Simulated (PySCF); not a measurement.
PBr3 (charge +1): geometry relaxation

System: PBr3 (phosphorus tribromide), charge +1, multiplicity 2.
Method: HF/3-21G, UHF (PySCF 2.14.0).

The atoms were displaced at random from an optimised geometry. The geometry is that of the parent species in another charge or spin state. Figures and captions count atoms from 1; the log counts them from 0 in places.

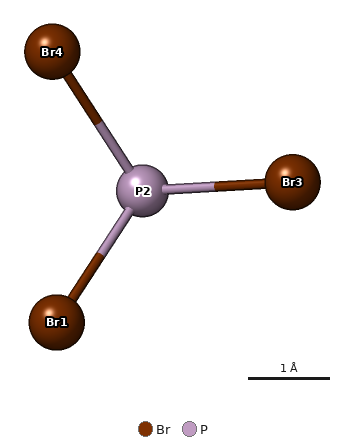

Figure 1. The input geometry (ball-and-stick view, seen on its broad side; atoms are numbered from 1 in the order of the input). Bond lengths as drawn: Br–P 2.19 to 2.22 Å.

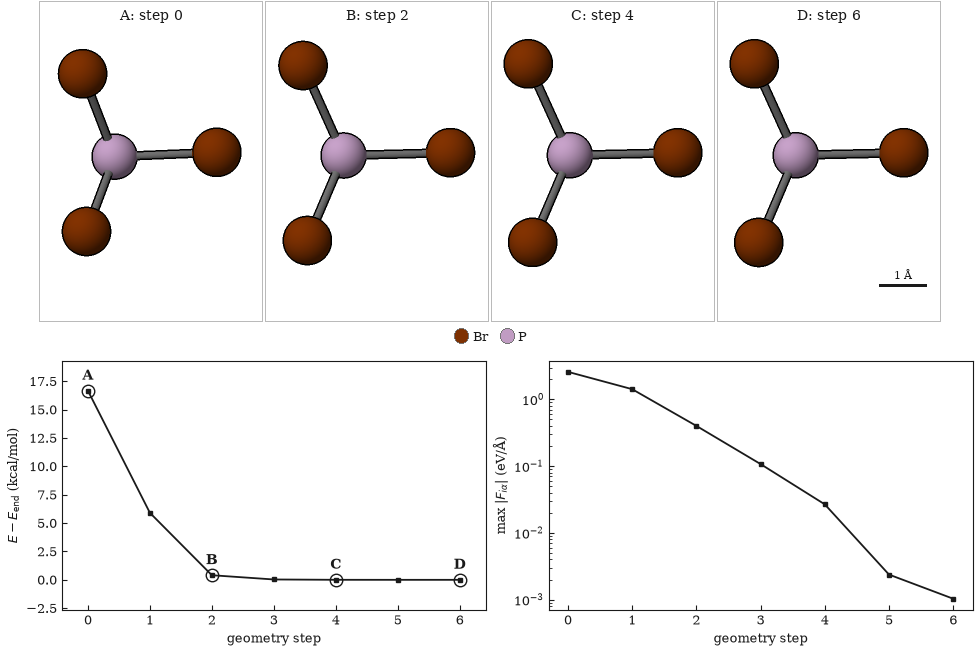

Figure 2. Frames of the relaxation (ball-and-stick view, seen at a tilt) above the curves, on which the letters mark them (steps are counted from 0).

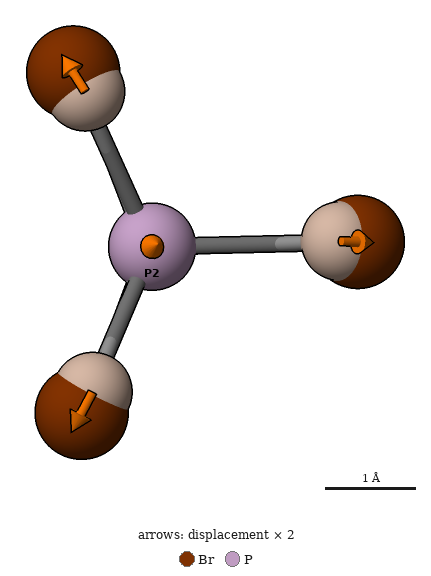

Figure 3. Start (faint) and end (solid) with the displacements as orange arrows, magnified 2 times (ball-and-stick view, seen at a tilt). The two geometries are laid on each other by the best rigid fit. Over 6 geometry steps the energy falls by 16.7 kcal/mol. Largest force component: 2.6 eV/Å at the start, 0.001 eV/Å at the end. The atom that moves furthest after the best rigid fit is Br1 (0.27 Å). By element the largest moves are Br 0.27 Å, P 0.25 Å. Among the contacts that change: Br1–P2 2.194 → 2.312 Å, P2–Br3 2.212 → 2.312 Å, P2–Br4 2.222 → 2.312 Å. Among the angles that change: Br1–P2–Br4 100.0° → 111.9°, Br3–P2–Br4 101.3° → 111.9°, Br1–P2–Br3 102.1° → 112.0°. (Atoms are counted from 1 in the order of the input.)

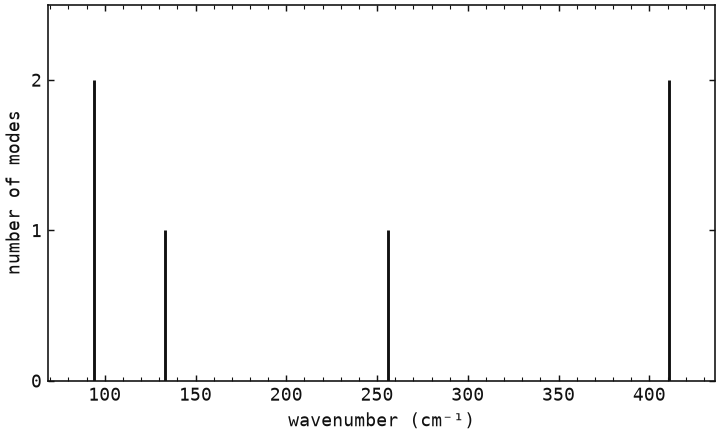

Figure 4. Harmonic vibrational wavenumbers from the force constants; neighbouring modes closer than 3 cm⁻¹ are counted in one stick. 6 modes from 94 to 411 cm⁻¹, none imaginary.

These pictures come from the run below.

## Input (job.py)
```python
from pyscf import gto, scf, symm
from pyscf.hessian import thermo
from pyscf.geomopt.geometric_solver import kernel as optimise

molecule = gto.M(
    atom='Br -0.192071 0.470544 1.915057; P -0.629467 -0.412423 -0.045454; Br 1.261879 -1.458175 -0.517204; Br -0.460832 1.394068 -1.328173',
    charge=1,
    max_memory=1860,
    verbose=3,
    spin=1,
    basis='3-21g',
)

hf = scf.UHF(molecule)
hf.conv_tol = 1e-10
hf = hf.newton()
converged, mol_eq = optimise(hf, maxsteps=80)
print('converged:', converged)
print(mol_eq.tostring())

hf.reset(mol_eq)
molecule = mol_eq
hf.kernel()
e_final = hf.e_tot
print('E = %.10f Eh' % e_final)
hess = hf.Hessian().kernel()
modes = thermo.harmonic_analysis(molecule, hess)
thermo.dump_normal_mode(molecule, modes)
symm.geom.TOLERANCE = 1e-3  # for the symmetry number
th = thermo.thermo(hf, modes['freq_au'], 298.15, 101325)
thermo.dump_thermo(molecule, th)
```

Launched with:
```bash
OMP_NUM_THREADS=1 python job.py
```

## What the program printed
```
#|     Arguments passed to driver run_optimizer():      |#
customengine              <pyscf.geomopt.geometric_solver.PySCFEngine object>
maxiter                   80
----------------------------------------------------------
Custom engine selected.
Bonds will be generated from interatomic distances less than 1.20 times sum of covalent radii
12 internal coordinates being used (instead of 12 Cartesians)
Internal coordinate system (atoms numbered from 1):
Distance 1-2
Distance 2-3
Distance 2-4
Angle 1-2-3
Angle 1-2-4
Angle 3-2-4
Translation-X 1-4
Translation-Y 1-4
Translation-Z 1-4
Rotation-A 1-4
Rotation-B 1-4
Rotation-C 1-4
<class 'geometric.internal.Distance'> : 3
<class 'geometric.internal.Angle'> : 3
<class 'geometric.internal.TranslationX'> : 1
<class 'geometric.internal.TranslationY'> : 1
<class 'geometric.internal.TranslationZ'> : 1
<class 'geometric.internal.RotationA'> : 1
<class 'geometric.internal.RotationB'> : 1
<class 'geometric.internal.RotationC'> : 1
> ===== Optimization Info: ====
> Job type: Energy minimization
> Maximum number of optimization cycles: 80
> Initial / maximum trust radius (Angstrom): 0.100 / 0.300
> Convergence Criteria:
> Will converge when all 5 criteria are reached:
>  |Delta-E| < 1.00e-06
>  RMS-Grad  < 3.00e-04
>  Max-Grad  < 4.50e-04
>  RMS-Disp  < 1.20e-03
>  Max-Disp  < 1.80e-03
> === End Optimization Info ===

Geometry optimization cycle 1
Cartesian coordinates (Angstrom)
 Atom        New coordinates             dX        dY        dZ
  Br  -0.192071   0.470544   1.915057    0.000000  0.000000  0.000000
   P  -0.629467  -0.412423  -0.045454    0.000000  0.000000  0.000000
  Br   1.261879  -1.458175  -0.517204    0.000000  0.000000  0.000000
  Br  -0.460832   1.394068  -1.328173    0.000000  0.000000  0.000000

WARN: Mole.unit (angstrom) is changed to Bohr

WARN: HOMO -0.322206659043119 >= LUMO -0.322206659043119

converged SCF energy = -8018.78360789729  <S^2> = 0.78809206  2S+1 = 2.0377361
--------------- SecondOrderUHF_Scanner gradients ---------------
         x                y                z
0 Br     0.0042779018    -0.0105773641    -0.0502919721
1 P     0.0102872189     0.0053310618     0.0074610711
2 Br    -0.0268369585     0.0335245150     0.0116563569
3 Br     0.0122718379    -0.0282782127     0.0311745442
----------------------------------------------
cycle 1: E = -8018.7836079  dE = -8018.78  norm(grad) = 0.0821673
Step    0 : Gradient = 4.108e-02/5.157e-02 (rms/max) Energy = -8018.7836078973
Hessian Eigenvalues: 5.00000e-02 5.00000e-02 5.00000e-02 ... 2.50000e-01 2.50000e-01 2.50000e-01

Geometry optimization cycle 2
Cartesian coordinates (Angstrom)
 Atom        New coordinates             dX        dY        dZ
  Br  -0.233072   0.463261   2.009896   -0.041001 -0.007283  0.094839
   P  -0.554733  -0.359296  -0.039641    0.074734  0.053127  0.005813
  Br   1.283818  -1.544551  -0.542646    0.021939 -0.086376 -0.025442
  Br  -0.516504   1.434599  -1.403383   -0.055672  0.040531 -0.075210
converged SCF energy = -8018.80075516329  <S^2> = 0.7906645  2S+1 = 2.0402593
--------------- SecondOrderUHF_Scanner gradients ---------------
         x                y                z
0 Br     0.0028843884    -0.0056036485    -0.0276647859
1 P     0.0043759775     0.0013882808     0.0049913237
2 Br    -0.0143790959     0.0187895092     0.0063703811
3 Br     0.0071187299    -0.0145741414     0.0163030811
----------------------------------------------
cycle 2: E = -8018.80075516  dE = -0.0171473  norm(grad) = 0.0445007
Step    1 : Displace = 9.767e-02/1.036e-01 (rms/max) Trust = 1.000e-01 (=) Grad = 2.225e-02/2.837e-02 (rms/max) E (change) = -8018.8007551633 (-1.715e-02) Quality = 0.902
Hessian Eigenvalues: 5.00000e-02 5.00000e-02 5.00000e-02 ... 2.49599e-01 2.50000e-01 3.30247e-01

Geometry optimization cycle 3
Cartesian coordinates (Angstrom)
 Atom        New coordinates             dX        dY        dZ
  Br  -0.289939   0.457448   2.116329   -0.056867 -0.005813  0.106433
   P  -0.446175  -0.286990  -0.034285    0.108558  0.072305  0.005355
  Br   1.305394  -1.655641  -0.574814    0.021576 -0.111090 -0.032168
  Br  -0.589771   1.479197  -1.483004   -0.073267  0.044598 -0.079621
converged SCF energy = -8018.80951627106  <S^2> = 0.79386817  2S+1 = 2.0433973
--------------- SecondOrderUHF_Scanner gradients ---------------
         x                y                z
0 Br     0.0003564762    -0.0015282354    -0.0077974263
1 P     0.0021857527     0.0010263112     0.0017200639
2 Br    -0.0040295243     0.0046002330     0.0015200533
3 Br     0.0014872955    -0.0040983088     0.0045573092
----------------------------------------------
cycle 3: E = -8018.80951627  dE = -0.00876111  norm(grad) = 0.0123101
Step    2 : Displace = 1.216e-01/1.305e-01 (rms/max) Trust = 1.414e-01 (+) Grad = 6.155e-03/7.954e-03 (rms/max) E (change) = -8018.8095162711 (-8.761e-03) Quality = 1.202
Hessian Eigenvalues: 5.00000e-02 5.00000e-02 5.00000e-02 ... 2.49606e-01 2.50379e-01 2.71877e-01

Geometry optimization cycle 4
Cartesian coordinates (Angstrom)
 Atom        New coordinates             dX        dY        dZ
  Br  -0.303259   0.453455   2.149490   -0.013321 -0.003993  0.033161
   P  -0.419973  -0.267224  -0.033315    0.026202  0.019766  0.000970
  Br   1.311774  -1.683984  -0.582456    0.006380 -0.028343 -0.007642
  Br  -0.609033   1.491767  -1.509492   -0.019262  0.012570 -0.026488
converged SCF energy = -8018.81011424386  <S^2> = 0.79670087  2S+1 = 2.046168
--------------- SecondOrderUHF_Scanner gradients ---------------
         x                y                z
0 Br    -0.0002772954    -0.0005261324    -0.0020889008
1 P     0.0015898475     0.0008006416     0.0005943903
2 Br    -0.0013395827     0.0009136974     0.0003210687
3 Br     0.0000270306    -0.0011882066     0.0011734418
----------------------------------------------
cycle 4: E = -8018.81011424  dE = -0.000597973  norm(grad) = 0.0037096
Step    3 : Displace = 3.356e-02/3.597e-02 (rms/max) Trust = 2.000e-01 (+) Grad = 1.855e-03/2.172e-03 (rms/max) E (change) = -8018.8101142439 (-5.980e-04) Quality = 1.148
Hessian Eigenvalues: 5.00000e-02 5.00000e-02 5.00000e-02 ... 2.49031e-01 2.50086e-01 3.04894e-01

Geometry optimization cycle 5
Cartesian coordinates (Angstrom)
 Atom        New coordinates             dX        dY        dZ
  Br  -0.301856   0.452983   2.156416    0.001403 -0.000472  0.006926
   P  -0.424481  -0.268282  -0.034079   -0.004508 -0.001057 -0.000763
  Br   1.315113  -1.685566  -0.582753    0.003339 -0.001583 -0.000297
  Br  -0.609267   1.494879  -1.515358   -0.000234  0.003112 -0.005865
converged SCF energy = -8018.81016020421  <S^2> = 0.79870082  2S+1 = 2.0481219
--------------- SecondOrderUHF_Scanner gradients ---------------
         x                y                z
0 Br    -0.0001323906    -0.0001136921    -0.0004350272
1 P     0.0005204861     0.0002083549     0.0001712895
2 Br    -0.0003228756     0.0001265821     0.0000446392
3 Br    -0.0000652199    -0.0002212449     0.0002190985
----------------------------------------------
cycle 5: E = -8018.8101602  dE = -4.59604e-05  norm(grad) = 0.000887035
Step    4 : Displace = 5.701e-03/7.086e-03 (rms/max) Trust = 2.828e-01 (+) Grad = 4.435e-04/5.862e-04 (rms/max) E (change) = -8018.8101602042 (-4.596e-05) Quality = 1.225
Hessian Eigenvalues: 5.00000e-02 5.00000e-02 5.00000e-02 ... 2.47871e-01 2.49898e-01 3.04804e-01

Geometry optimization cycle 6
Cartesian coordinates (Angstrom)
 Atom        New coordinates             dX        dY        dZ
  Br  -0.300318   0.452804   2.157693    0.001538 -0.000179  0.001278
   P  -0.428178  -0.269777  -0.034508   -0.003697 -0.001495 -0.000429
  Br   1.316200  -1.684433  -0.582341    0.001087  0.001133  0.000412
  Br  -0.608196   1.495419  -1.516618    0.001072  0.000541 -0.001260
converged SCF energy = -8018.810163899  <S^2> = 0.79943343  2S+1 = 2.0488372
--------------- SecondOrderUHF_Scanner gradients ---------------
         x                y                z
0 Br    -0.0000185781     0.0000086905    -0.0000078075
1 P     0.0000461619    -0.0000228524     0.0000239965
2 Br    -0.0000127537    -0.0000104622    -0.0000070859
3 Br    -0.0000148301     0.0000246241    -0.0000091030
----------------------------------------------
cycle 6: E = -8018.8101639  dE = -3.69479e-06  norm(grad) = 7.02999e-05
Step    5 : Displace = 2.538e-03/4.016e-03 (rms/max) Trust = 3.000e-01 (+) Grad = 3.515e-05/5.682e-05 (rms/max) E (change) = -8018.8101638990 (-3.695e-06) Quality = 1.054
Hessian Eigenvalues: 5.00000e-02 5.00000e-02 5.00000e-02 ... 2.44963e-01 2.49906e-01 2.92784e-01

Geometry optimization cycle 7
Cartesian coordinates (Angstrom)
 Atom        New coordinates             dX        dY        dZ
  Br  -0.300086   0.452692   2.157685    0.000232 -0.000112 -0.000008
   P  -0.428607  -0.269877  -0.034558   -0.000429 -0.000101 -0.000050
  Br   1.316221  -1.684133  -0.582219    0.000020  0.000300  0.000122
  Br  -0.608018   1.495332  -1.516682    0.000177 -0.000087 -0.000064
converged SCF energy = -8018.81016393504  <S^2> = 0.79946389  2S+1 = 2.0488669
--------------- SecondOrderUHF_Scanner gradients ---------------
         x                y                z
0 Br    -0.0000039544     0.0000073959     0.0000007675
1 P     0.0000077613    -0.0000200633     0.0000075592
2 Br    -0.0000013606    -0.0000019977    -0.0000030553
3 Br    -0.0000024462     0.0000146651    -0.0000052715
----------------------------------------------
cycle 7: E = -8018.81016394  dE = -3.60369e-08  norm(grad) = 2.92379e-05
Step    6 : Displace = 3.206e-04/4.454e-04 (rms/max) Trust = 3.000e-01 (=) Grad = 1.462e-05/2.280e-05 (rms/max) E (change) = -8018.8101639350 (-3.604e-08) Quality = 1.177
Hessian Eigenvalues: 5.00000e-02 5.00000e-02 5.00000e-02 ... 2.44963e-01 2.49906e-01 2.92784e-01
Converged! =D

converged: True
Br         -0.30008641        0.45269198        2.15768537
P          -0.42860726       -0.26987750       -0.03455787
Br          1.31622080       -1.68413252       -0.58221905
Br         -0.60801813        1.49533204       -1.51668244

WARN: HOMO -0.302189367767766 >= LUMO -0.302189367767766

converged SCF energy = -8018.81016393504  <S^2> = 0.79946123  2S+1 = 2.0488643
E = -8018.8101639350 Eh
Mode                                 0                   1                   2
Irrep
Freq [cm^-1]                       94.2255             94.2451            133.1226
Reduced mass [au]                  72.8474             72.8490             50.9913
Force const [Dyne/A]                0.3811              0.3812              0.5324
Char temp [K]                     135.5696            135.5978            191.5338
Normal mode                   x     y     z       x     y     z       x     y     z
       0  Br                 0.03 -0.04 -0.03    0.02 -0.04  0.05   -0.02  0.00  0.05
       1   P                -0.01  0.02 -0.04   -0.02  0.03  0.02    0.09  0.06  0.01
       2  Br                 0.00 -0.01  0.07   -0.03  0.05  0.00    0.01 -0.05 -0.01
       3  Br                -0.03  0.04 -0.02    0.02 -0.02 -0.06   -0.03  0.02 -0.04
Mode                                 3                   4                   5
Irrep
Freq [cm^-1]                      255.9004            410.9055            410.9549
Reduced mass [au]                  43.6168             35.1492             35.1488
Force const [Dyne/A]                1.6829              3.4966              3.4974
Char temp [K]                     368.1837            591.2016            591.2726
Normal mode                   x     y     z       x     y     z       x     y     z
       0  Br                 0.01  0.02  0.04    0.00  0.01  0.02   -0.00 -0.01 -0.03
       1   P                -0.11 -0.07 -0.01   -0.04  0.09 -0.13   -0.08  0.10  0.10
       2  Br                 0.04 -0.02 -0.01    0.01 -0.01 -0.00    0.03 -0.02 -0.01
       3  Br                 0.00  0.04 -0.03    0.00 -0.03  0.03    0.00 -0.01  0.00
temperature 298.1500 [K]
pressure 101325.00 [Pa]
Rotational constants [GHz] 0.84378 0.84360 0.43072
Symmetry number 1
Zero-point energy (ZPE) 0.00319 [Eh]   8369.996 [J/mol]
                           tot       elec      trans        rot        vib
Entropy [J/mol/K]       372.246      5.763    178.599    131.077     56.806
Cv [J/mol/K]             68.761      0.000     12.472     12.472     43.818
Cp [J/mol/K]             77.076      0.000     20.786     12.472     43.818
Internal energy [J/mol]                      3718.434   3718.434  16878.146
Internal energy [Eh]   -8018.80090  -8018.81016
Enthalpy [J/mol]                             6197.391   3718.434  16878.146
Enthalpy [Eh]          -8018.79996
Gibbs free energy [J/mol]                  -47051.973 -35362.192    -58.621
Gibbs free energy [Eh] -8018.84223
```

## Trajectory as extended XYZ (Å, eV, eV/Å), 7 frames, from step=0 to step=6
```
4
Properties=species:S:1:pos:R:3:forces:R:3 step=0 energy=-218202.21798
Br   -0.1921    0.4705    1.9151   -0.2200   0.5439   2.5861
P    -0.6295   -0.4124   -0.0455   -0.5290  -0.2741  -0.3837
Br    1.2619   -1.4582   -0.5172    1.3800  -1.7239  -0.5994
Br   -0.4608    1.3941   -1.3282   -0.6310   1.4541  -1.6031
4
Properties=species:S:1:pos:R:3:forces:R:3 step=1 energy=-218202.68458
Br   -0.2331    0.4633    2.0099   -0.1483   0.2882   1.4226
P    -0.5547   -0.3593   -0.0396   -0.2250  -0.0714  -0.2567
Br    1.2838   -1.5446   -0.5426    0.7394  -0.9662  -0.3276
Br   -0.5165    1.4346   -1.4034   -0.3661   0.7494  -0.8383
4
Properties=species:S:1:pos:R:3:forces:R:3 step=2 energy=-218202.92298
Br   -0.2899    0.4574    2.1163   -0.0183   0.0786   0.4010
P    -0.4462   -0.2870   -0.0343   -0.1124  -0.0528  -0.0884
Br    1.3054   -1.6556   -0.5748    0.2072  -0.2366  -0.0782
Br   -0.5898    1.4792   -1.4830   -0.0765   0.2107  -0.2343
4
Properties=species:S:1:pos:R:3:forces:R:3 step=3 energy=-218202.93925
Br   -0.3033    0.4535    2.1495    0.0143   0.0271   0.1074
P    -0.4200   -0.2672   -0.0333   -0.0818  -0.0412  -0.0306
Br    1.3118   -1.6840   -0.5825    0.0689  -0.0470  -0.0165
Br   -0.6090    1.4918   -1.5095   -0.0014   0.0611  -0.0603
4
Properties=species:S:1:pos:R:3:forces:R:3 step=4 energy=-218202.94050
Br   -0.3019    0.4530    2.1564    0.0068   0.0058   0.0224
P    -0.4245   -0.2683   -0.0341   -0.0268  -0.0107  -0.0088
Br    1.3151   -1.6856   -0.5828    0.0166  -0.0065  -0.0023
Br   -0.6093    1.4949   -1.5154    0.0034   0.0114  -0.0113
4
Properties=species:S:1:pos:R:3:forces:R:3 step=5 energy=-218202.94060
Br   -0.3003    0.4528    2.1577    0.0010  -0.0004   0.0004
P    -0.4282   -0.2698   -0.0345   -0.0024   0.0012  -0.0012
Br    1.3162   -1.6844   -0.5823    0.0007   0.0005   0.0004
Br   -0.6082    1.4954   -1.5166    0.0008  -0.0013   0.0005
4
Properties=species:S:1:pos:R:3:forces:R:3 step=6 energy=-218202.94060
Br   -0.3001    0.4527    2.1577    0.0002  -0.0004   0.0000
P    -0.4286   -0.2699   -0.0346   -0.0004   0.0010  -0.0004
Br    1.3162   -1.6841   -0.5822    0.0001   0.0001   0.0002
Br   -0.6080    1.4953   -1.5167    0.0001  -0.0008   0.0003
```

## Summary

- outcome: converged
- total energy: −8018.810164 hartree
- basis functions: 79
- ⟨S²⟩: 0.799
- zero-point energy: 0.003188 hartree
- wavenumbers, lowest and highest: 94 and 411 cm⁻¹
- hardware: 1 thread of Intel Xeon (Sapphire Rapids), 16 GiB of memory available, shared host
- wall time: 74 s
- peak memory: 0.19 GiB

## Notes

The record of the run, not the program, notes: dipole of an ion depends on the origin; symmetry number missed.
